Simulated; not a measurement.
# Run report: W4Te8Cl, geometry relaxation (part 1 of 4)

- system: W4Te8Cl (slab, 13 atoms in the cell)
- method: DFT PBE+D3(BJ), scalar-relativistic, plane waves, PAW, PAW set soft_1, spin-polarised

The input holds or restrains some coordinates. Forces given for the steps count only the free coordinates. Figures and captions count atoms from 1; the log counts them from 0 in places.

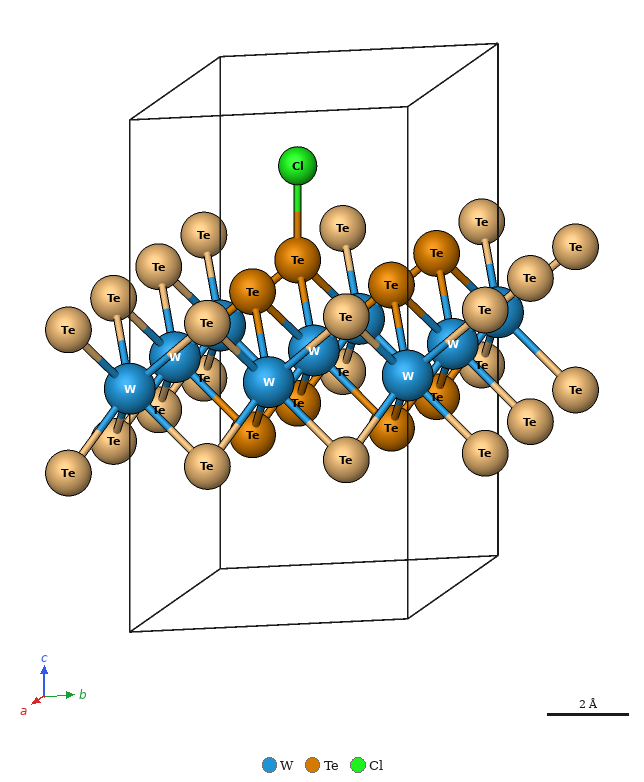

Figure 1. The structure as given in the input (ball-and-stick view of the cell of the calculation, with the vacuum cut short, seen slightly off an axis; neighbours outside the cell are drawn fainter). An atom can appear more than once, as a periodic image.

**Input**
```yaml
crystal:
  lattice:
    - [7.0196753453, 0.0, 0.0]
    - [-3.5098376726, 6.0792171753, 0.0]
    - [0.0, 0.0, 19.1482051904]
  atoms:
    - { symbol: W, position: [0.0, 0.0, 0.3041591908] }
    - { symbol: W, position: [0.0, 0.5, 0.3041591908] }
    - { symbol: W, position: [0.5, 0.0, 0.3041591908] }
    - { symbol: W, position: [0.5, 0.5, 0.3041591908] }
    - { symbol: Te, position: [0.1666666667, 0.3333333333, 0.3994215183] }
    - { symbol: Te, position: [0.1666666667, 0.8333333333, 0.3994215183] }
    - { symbol: Te, position: [0.6666666667, 0.3333333333, 0.3994215183] }
    - { symbol: Te, position: [0.6666666667, 0.8333333333, 0.3994215183] }
    - { symbol: Te, position: [0.1666666667, 0.3333333333, 0.2088968632] }
    - { symbol: Te, position: [0.1666666667, 0.8333333333, 0.2088968632] }
    - { symbol: Te, position: [0.6666666667, 0.3333333333, 0.2088968632] }
    - { symbol: Te, position: [0.6666666667, 0.8333333333, 0.2088968632] }
    - { symbol: Cl, position: [0.1666666667, 0.3333333333, 0.5247596362], spin: 1.0 }
basis:
  ecutwfc: 420
kpoints:
  mp_grid: { grid: [6, 6, 1] }
hamiltonian:
  xc: pbe
  pseudopotentials: { kind: paw, paw: { folder: soft_1 } }
  dispersion: d3bj
scf:
  occupations: { method: gaussian, width: 0.05 }
output:
  forces: true
  eigenvalues: true
  populations: true
magnetization:
  spin_polarized: true
relax:
  adjacent_minimum: "off"
  f_tol: 0.025
  max_steps: 16
  constraints:
    - { sites: [0, 1, 2, 3, 4, 5, 6, 7, 8, 9, 10, 11] }
    - { sites: [12], fix: xy }
efield:
  axis: 3
  dipole_correction: true
  ramp_width: 0.04
```

Launch command:
```bash
dft run input.yaml --threads 4 --pin off --max-ram 12288MiB --backend cpu --events-out ev --progress --plain --runs-dir out
```

**Output**
```
Engine: dft, aarch64-unknown-linux-gnu
Pseudopotentials: kind: paw
Pseudopotential: W, paw, valence charge 14, recommended cutoff 420 eV (normal), [file]
Pseudopotential: Te, paw, valence charge 16, recommended cutoff 420 eV (normal), [file]
Pseudopotential: Cl, paw, valence charge 7, recommended cutoff 420 eV (normal), [file]
Functional definition: PBE
  parameter kappa = 0.804
  parameter beta = 0.06672455060314922
  exchange = pbe_x(kappa = kappa, mu = beta*pi^2/3)
  correlation = pbe_c(beta = beta)
Crystal: 13 atoms, lattice volume = 817.133 Å³
Basis set: ecut = 420 eV, 15909 PW (Γ), exchange–correlation on 96×96×256 points (8 copies of the dense FFT grid, shifted against one another)
Bands: 116, of which v1, the nominal top of the filled ones, is band 96 counted from 1 (95 counted from 0)
Symmetry: 6 space group operations
k-points: 7 of 36 (time reversal used)
Non-local potential: W, projectors of the file, l = 0: 3, l = 1: 2, l = 2: 2, l = 3: 1
Non-local potential: Te, projectors of the file, l = 0: 2, l = 1: 2, l = 2: 2, l = 3: 1
Non-local potential: Cl, projectors of the file, l = 0: 2, l = 1: 2, l = 2: 1
PAW form: soft (Blöchl's): semilocal exchange-correlation on the pseudo side does not see the compensation charge
PAW one-centre angular grid: W, 590 points (default); XC on 64 Gauss nodes
PAW one-centre angular grid: Te, 590 points (default); XC on 64 Gauss nodes
PAW one-centre angular grid: Cl, 110 points (default); XC on 64 Gauss nodes
Initial density: superposition of atomic densities (neutral atoms: chi_scale 0, normalization atom)
Starting moments: Σ|m| = 1 μB on 1 of 13 sites
Initial wavefunctions: pseudopotential atomic-orbital guess
Functional: x = pbe(κ = 0.804, μ = 0.2195149727645171), c = pbe(β = 0.06672455060314922)
SCF iter   1: F=—  HF=-98469.862857 eV  |F-HF|=—  |Δ(HF+E_count)|=         —  Δρ=1.10e-2 (↑9.40e-3 ↓1.10e-2)  dr2=1.00e1  dr2_m=1.12e-1  M=0.967 μB ∫|m|=1.001 μB  β_m=1.00  ethr=3.10e-3  p=-0.000 e·Å  D=-6.13e-7 V/Å  ΔV_dip=0.00 eV  dr2_dipole=1.20e-2  V_vac-E_F(+/−)=5.41/5.41 eV  ⟨swp⟩=8.8  Hψ=7181  notcnv=0  defer=3
Mixer restart at iter 1: flushing history
efield: sawtooth ramp at fractional position 0.8468 (placed from the atoms, in the widest stretch of the axis that holds none; the zero of the levels goes with the place), width 0.0400; the density the first Hamiltonian is built on has a dipole p = -0.000 e·Å; the dipole correction subtracts the counter field D = -6.13e-7 V/Å, which shifts the + side's vacuum level by +0.00 eV against the − side's; the planar-averaged density in the ramp window peaks in size at 3.4e-6 e/Å³
preconditioner: auto → Resta (q_TF=auto, 2.141 Å⁻¹)  ε∞=3.2  [insulator: Δε(μ)=0.101 eV  Ē_g=7.821 eV  σ=0.050 eV  W_gap=0.56  n_scr=138 (ndim 8)  ℏωp=11.5 eV  f_vac=0.577  D(μ)=1.02/eV (n_scr^D=2)  ε∞_Penn≈3.2  vacuum switching on, ρ_ref=4.4e-3 e/Å³]
spin=Collinear: Resta preconditioning applied to the charge; magnetization (m = ρ↑ − ρ↓) channel mixes plain (no charge-response kernel on spin).
SCF iter   2: F=—  HF=-98468.916503 eV  |F-HF|=—  |Δ(HF+E_count)|=   9.46e-1  Δρ=6.98e-3 (↑6.69e-3 ↓6.98e-3)  dr2=1.79e0  dr2_m=2.60e-3  M=0.979 μB ∫|m|=1.021 μB  β_m=1.00  ethr=3.10e-3  p=-0.046 e·Å  D=-1.02e-2 V/Å  ΔV_dip=0.20 eV  dr2_dipole=3.28e-2  V_vac-E_F(+/−)=5.05/4.86 eV  ⟨swp⟩=2.4  Hψ=2123  notcnv=0  defer=200  κ⁻¹=1.0e0(r=1)
density mixer auto → broyden: gapped, with many states about μ (density of states about μ 0.35 of a free-electron gas's, 138 screened modes)
SCF iter   3: F=—  HF=-98468.804408 eV  |F-HF|=—  |Δ(HF+E_count)|=   1.12e-1  Δρ=4.50e-3 (↑4.44e-3 ↓4.50e-3)  dr2=7.75e-1  dr2_m=9.10e-5  M=0.974 μB ∫|m|=1.026 μB  β_m=1.00  ethr=9.36e-4  p=-0.123 e·Å  D=-2.73e-2 V/Å  ΔV_dip=0.52 eV  dr2_dipole=4.34e-3  V_vac-E_F(+/−)=5.18/4.66 eV  ⟨swp⟩=2.0  Hψ=1814  notcnv=0  defer=200  κ⁻¹=4.2e-2(r=2)
SCF iter   4: F=—  HF=-98468.736197 eV  |F-HF|=—  |Δ(HF+E_count)|=   6.82e-2  Δρ=1.39e-3 (↑1.39e-3 ↓1.38e-3)  dr2=5.33e-2  dr2_m=5.23e-4  M=0.923 μB ∫|m|=0.991 μB  β_m=1.00  ethr=4.06e-4  p=-0.216 e·Å  D=-4.79e-2 V/Å  ΔV_dip=0.92 eV  dr2_dipole=2.50e-3  V_vac-E_F(+/−)=5.28/4.37 eV  ⟨swp⟩=2.6  Hψ=2440  notcnv=0  defer=204  κ⁻¹=5.1e-3(r=3)
SCF iter   5: F=—  HF=-98468.734752 eV  |F-HF|=—  |Δ(HF+E_count)|=         —  Δρ=9.66e-4 (↑9.66e-4 ↓9.37e-4)  dr2=2.52e-2  dr2_m=8.43e-4  M=0.835 μB ∫|m|=0.899 μB  β_m=1.00  ethr=2.79e-5  p=-0.240 e·Å  D=-5.32e-2 V/Å  ΔV_dip=1.02 eV  dr2_dipole=5.26e-7  V_vac-E_F(+/−)=5.31/4.29 eV  ⟨swp⟩=2.0  Hψ=2134  notcnv=0  defer=204  κ⁻¹=5.1e-3(r=3)
SCF iter   6: F=—  HF=-98468.737101 eV  |F-HF|=—  |Δ(HF+E_count)|=   2.35e-3  Δρ=6.18e-4 (↑6.18e-4 ↓5.74e-4)  dr2=9.44e-3  dr2_m=3.40e-4  M=0.766 μB ∫|m|=0.822 μB  β_m=1.00  ethr=1.32e-5  p=-0.249 e·Å  D=-5.52e-2 V/Å  ΔV_dip=1.06 eV  dr2_dipole=1.24e-6  V_vac-E_F(+/−)=5.31/4.25 eV  ⟨swp⟩=2.0  Hψ=1896  notcnv=0  defer=204  κ⁻¹=4.8e-4(r=4)
SCF iter   7: F=—  HF=-98468.739668 eV  |F-HF|=—  |Δ(HF+E_count)|=   2.57e-3  Δρ=2.70e-4 (↑2.70e-4 ↓2.33e-4)  dr2=1.78e-3  dr2_m=5.31e-5  M=0.661 μB ∫|m|=0.706 μB  β_m=1.00  ethr=4.94e-6  p=-0.257 e·Å  D=-5.70e-2 V/Å  ΔV_dip=1.09 eV  dr2_dipole=1.57e-7  V_vac-E_F(+/−)=5.33/4.24 eV  ⟨swp⟩=2.0  Hψ=2457  notcnv=0  defer=207  κ⁻¹=7.7e-5(r=5)
SCF iter   8: F=—  HF=-98468.739403 eV  |F-HF|=—  |Δ(HF+E_count)|=   2.65e-4  Δρ=1.56e-4 (↑1.56e-4 ↓1.55e-4)  dr2=8.12e-4  dr2_m=1.25e-6  M=0.650 μB ∫|m|=0.691 μB  β_m=1.00  ethr=9.30e-7  p=-0.258 e·Å  D=-5.71e-2 V/Å  ΔV_dip=1.09 eV  dr2_dipole=1.38e-7  V_vac-E_F(+/−)=5.33/4.23 eV  ⟨swp⟩=2.0  Hψ=2207  notcnv=0  defer=208  κ⁻¹=4.3e-5(r=6)
SCF iter   9: F=—  HF=-98468.739370 eV  |F-HF|=—  |Δ(HF+E_count)|=   3.31e-5  Δρ=1.62e-4 (↑1.62e-4 ↓1.48e-4)  dr2=2.89e-4  dr2_m=1.55e-4  M=0.675 μB ∫|m|=0.712 μB  β_m=1.00  ethr=4.25e-7  p=-0.256 e·Å  D=-5.66e-2 V/Å  ΔV_dip=1.08 eV  dr2_dipole=5.18e-6  V_vac-E_F(+/−)=5.31/4.22 eV  ⟨swp⟩=2.1  Hψ=2238  notcnv=0  defer=208  κ⁻¹=3.9e-6(r=7)
SCF iter  10: F=—  HF=-98468.739584 eV  |F-HF|=—  |Δ(HF+E_count)|=   2.14e-4  Δρ=1.53e-4 (↑1.53e-4 ↓1.46e-4)  dr2=1.38e-4  dr2_m=1.52e-4  M=0.700 μB ∫|m|=0.738 μB  β_m=1.00  ethr=1.51e-7  p=-0.256 e·Å  D=-5.67e-2 V/Å  ΔV_dip=1.09 eV  dr2_dipole=3.62e-6  V_vac-E_F(+/−)=5.30/4.22 eV  ⟨swp⟩=2.0  Hψ=2179  notcnv=0  defer=208  κ⁻¹=3.9e-7(r=8)
SCF iter  11: F=—  HF=-98468.740360 eV  |F-HF|=—  |Δ(HF+E_count)|=   7.77e-4  Δρ=1.14e-4 (↑1.14e-4 ↓1.05e-4)  dr2=1.39e-4  dr2_m=6.79e-5  M=0.792 μB ∫|m|=0.838 μB  β_m=1.00  ethr=7.25e-8  p=-0.257 e·Å  D=-5.69e-2 V/Å  ΔV_dip=1.09 eV  dr2_dipole=2.01e-6  V_vac-E_F(+/−)=5.30/4.21 eV  ⟨swp⟩=3.3  Hψ=3444  notcnv=0  defer=208  κ⁻¹=1.7e-6(r=8)
SCF iter  12: F=—  HF=-98468.739935 eV  |F-HF|=—  |Δ(HF+E_count)|=   4.25e-4  Δρ=5.99e-5 (↑5.99e-5 ↓5.68e-5)  dr2=5.64e-5  dr2_m=2.00e-5  M=0.828 μB ∫|m|=0.881 μB  β_m=1.00  ethr=7.25e-8  p=-0.258 e·Å  D=-5.71e-2 V/Å  ΔV_dip=1.09 eV  dr2_dipole=1.18e-7  V_vac-E_F(+/−)=5.30/4.20 eV  ⟨swp⟩=3.0  Hψ=3374  notcnv=0  defer=208  κ⁻¹=1.2e-6(r=8)
SCF iter  13: F=—  HF=-98468.740051 eV  |F-HF|=—  |Δ(HF+E_count)|=   1.16e-4  Δρ=2.21e-5 (↑2.21e-5 ↓1.92e-5)  dr2=1.25e-5  dr2_m=7.05e-7  M=0.799 μB ∫|m|=0.848 μB  β_m=1.00  ethr=2.95e-8  p=-0.258 e·Å  D=-5.71e-2 V/Å  ΔV_dip=1.09 eV  dr2_dipole=1.34e-9  V_vac-E_F(+/−)=5.29/4.20 eV  ⟨swp⟩=3.0  Hψ=3376  notcnv=0  defer=208  κ⁻¹=5.3e-4(r=8)
SCF iter  14: F=—  HF=-98468.740024 eV  |F-HF|=—  |Δ(HF+E_count)|=   2.68e-5  Δρ=9.70e-6 (↑8.72e-6 ↓9.70e-6)  dr2=2.58e-6  dr2_m=2.66e-8  M=0.791 μB ∫|m|=0.841 μB  β_m=1.00  ethr=6.55e-9  p=-0.258 e·Å  D=-5.71e-2 V/Å  ΔV_dip=1.09 eV  dr2_dipole=1.13e-8  V_vac-E_F(+/−)=5.29/4.20 eV  ⟨swp⟩=2.0  Hψ=2178  notcnv=0  defer=208  κ⁻¹=2.6e-4(r=8)
SCF iter  15: F=—  HF=-98468.740023 eV  |F-HF|=—  |Δ(HF+E_count)|=   4.35e-7  Δρ=1.24e-5 (↑9.79e-6 ↓1.24e-5)  dr2=6.81e-7  dr2_m=8.25e-7  M=0.793 μB ∫|m|=0.843 μB  β_m=1.00  ethr=1.35e-9  p=-0.258 e·Å  D=-5.71e-2 V/Å  ΔV_dip=1.09 eV  dr2_dipole=3.80e-9  V_vac-E_F(+/−)=5.29/4.20 eV  ⟨swp⟩=13.0  Hψ=8566  notcnv=0  κ⁻¹=7.6e-5(r=8)
SCF iter  16: F=—  HF=-98468.740025 eV  |F-HF|=—  |Δ(HF+E_count)|=   2.04e-6  Δρ=9.04e-6 (↑9.04e-6 ↓7.87e-6)  dr2=1.49e-7  dr2_m=5.10e-7  M=0.784 μB ∫|m|=0.833 μB  β_m=1.00  ethr=3.56e-10  p=-0.258 e·Å  D=-5.71e-2 V/Å  ΔV_dip=1.09 eV  dr2_dipole=1.85e-8  V_vac-E_F(+/−)=5.29/4.20 eV  ⟨swp⟩=7.1  Hψ=6090  notcnv=0  κ⁻¹=1.1e-4(r=8)
SCF iter  17: F=—  HF=-98468.740026 eV  |F-HF|=—  |Δ(HF+E_count)|=   8.47e-7  Δρ=1.19e-6 (↑1.19e-6 ↓1.15e-6)  dr2=3.85e-8  dr2_m=3.18e-9  M=0.787 μB ∫|m|=0.836 μB  β_m=1.00  ethr=7.81e-11  p=-0.258 e·Å  D=-5.71e-2 V/Å  ΔV_dip=1.09 eV  dr2_dipole=2.21e-9  V_vac-E_F(+/−)=5.29/4.20 eV  ⟨swp⟩=3.9  Hψ=3676  notcnv=0  κ⁻¹=7.1e-5(r=8)
SCF iter  18: F=-98468.740026 eV  HF=-98468.740026 eV  |F-HF|=3.78e-10  |Δ(HF+E_count)|=   1.95e-8  Δρ=5.28e-7 (↑5.28e-7 ↓3.56e-7)  dr2=5.17e-9  dr2_m=5.15e-10  M=0.787 μB ∫|m|=0.837 μB  ethr=2.02e-11  p=-0.258 e·Å  D=-5.71e-2 V/Å  ΔV_dip=1.09 eV  dr2_dipole=8.15e-12  V_vac-E_F(+/−)=5.29/4.20 eV  ⟨swp⟩=2.0  Hψ=5554  notcnv=0
SCF 1 converged in 18 iterations: F = -98468.740026 eV  dr2 = 5.17e-9
  greatest PAW one-centre occupation: 0.999 electrons in one spin orbital (limit 2), on the W atom at site 2 (counted from 0), in its partial waves of l = 0
relax step   1: F+E_penalty+E_count = -98468.74002632 eV  Δ(F+E_penalty+E_count) = +0.000e0 eV  max|allowed force component| = 1.703e0 eV/Å  Δτ_max = 0.0000 Å  (18 SCF iters, dr2 threshold 1.56e-5 eV, accepted)
Initial density: handed on by an earlier stage of this run
Starting moments: Σ|m| = 1 μB on 1 of 13 sites; this step starts from the density that it was given
Initial wavefunctions: those handed on with the density
iter 1 solved again at ethr=1.06e-4 eV; its pass at ethr=3.10e-3 eV (dr2=2.03e-1 eV) is discarded
```

Time and hardware: the PBE+D3(BJ) relaxation behind this (13 atoms in its input) needed 4 min (wall time) on 4 threads of Arm Neoverse V2, with a peak memory of 2.5 GiB. The host was shared, so the time is rough. The program was a development build.
